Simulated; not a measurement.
# FeCo/LiF/NiAl, plane by plane

A film of LiF between FeCo and NiAl, with empty space beyond the electrodes. The picture shows the structure after relaxing the atoms with PBE.

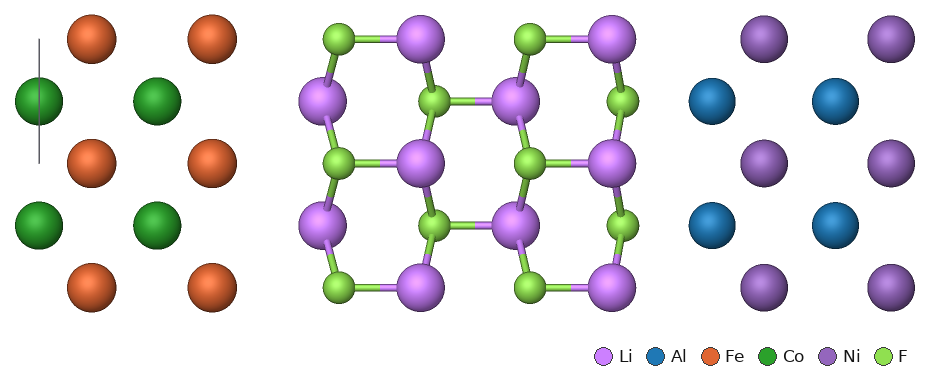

LiF has the rock-salt structure here. Left to right the picture shows four planes of FeCo, four planes that hold Li and F, and four planes of NiAl. From its first to its last plane the LiF film measures 6.64 Å. Next to it the electrodes' nearest planes stand 2.75 Å away on the left and 2.19 Å on the right. The film's planes are no longer flat: the atoms of one plane differ in height by up to 0.38 Å. To share one net in the plane, the materials are stretched (+) or compressed (−) along the interface: FeCo by +1.3 % and NiAl by −0.4 %.

| plane | atoms | distance to the next (Å) |
| --- | --- | --- |
| 1 | 1 Co | 1.22 |
| 2 | 1 Fe | 1.52 |
| 3 | 1 Co | 1.27 |
| 4 | 1 Fe | 2.75 |
| 5 | 1 F and 1 Li | 2.24 |
| 6 | 1 F and 1 Li | 2.21 |
| 7 | 1 F and 1 Li | 2.19 |
| 8 | 1 F and 1 Li | 2.19 |
| 9 | 1 Al | 1.20 |
| 10 | 1 Ni | 1.65 |
| 11 | 1 Al | 1.29 |
| 12 | 1 Ni |  |

The run (relaxation of atoms, PBE, spin-polarised, Li2AlFeCoNiF2, 16 atoms, k-mesh 8×8×1, cutoff 420 eV) took 7.1 min on 4 threads of Arm Neoverse V1, shared host.
